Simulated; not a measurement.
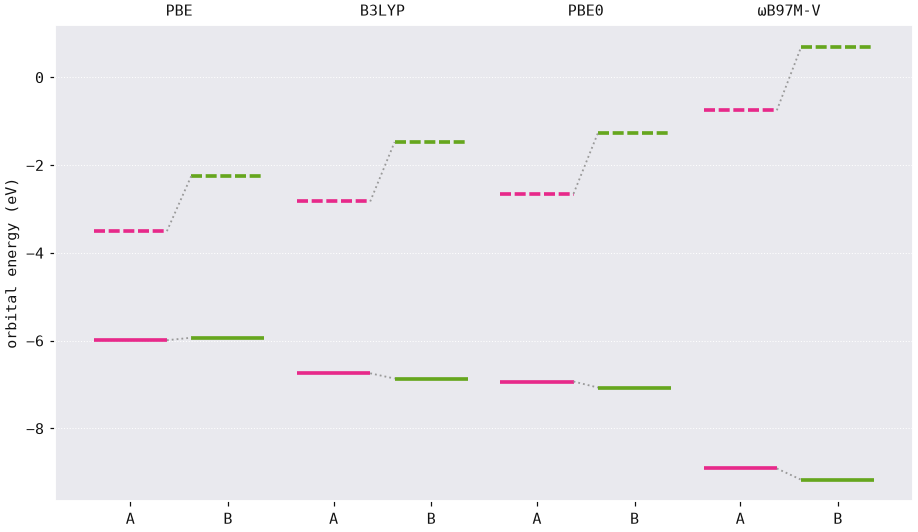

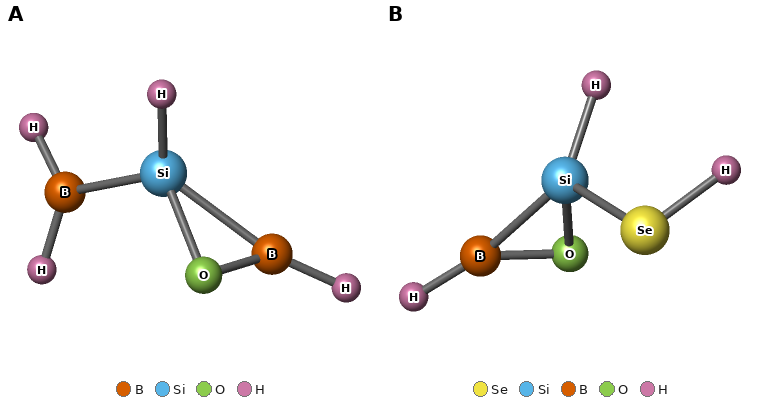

One change: A, B₂SiH₄O (SMILES B[Si@@H]1BO1), becomes B, BSiH₃SeO (SMILES [SeH][Si@@H]1BO1). BH₂ on Si is replaced by SeH. HOMO (solid) and LUMO (dashed) computed in def2-TZVPP at PBE0-D4/def2-TZVP geometries, both minima by their frequencies, gas phase. Empty levels above zero depend strongly on the basis.

**What does the change do to HOMO and LUMO?**

PBE: the HOMO rises by 0.06 eV, the LUMO rises by 1.26 eV, and the separation goes from 2.49 to 3.69 eV. B3LYP: the HOMO falls by 0.12 eV, the LUMO rises by 1.35 eV, and the separation goes from 3.92 to 5.39 eV. PBE0: the HOMO falls by 0.14 eV, the LUMO rises by 1.39 eV, and the separation goes from 4.28 to 5.80 eV. ωB97M-V: the HOMO falls by 0.26 eV, the LUMO rises by 1.45 eV, and the separation goes from 8.16 to 9.87 eV.

**Do the functionals agree on the effect?**

Not on every direction; the HOMO shift lies between −0.26 and 0.06 eV and the LUMO shift between 1.26 and 1.45 eV, while the separations themselves differ by up to 6.2 eV between functionals.
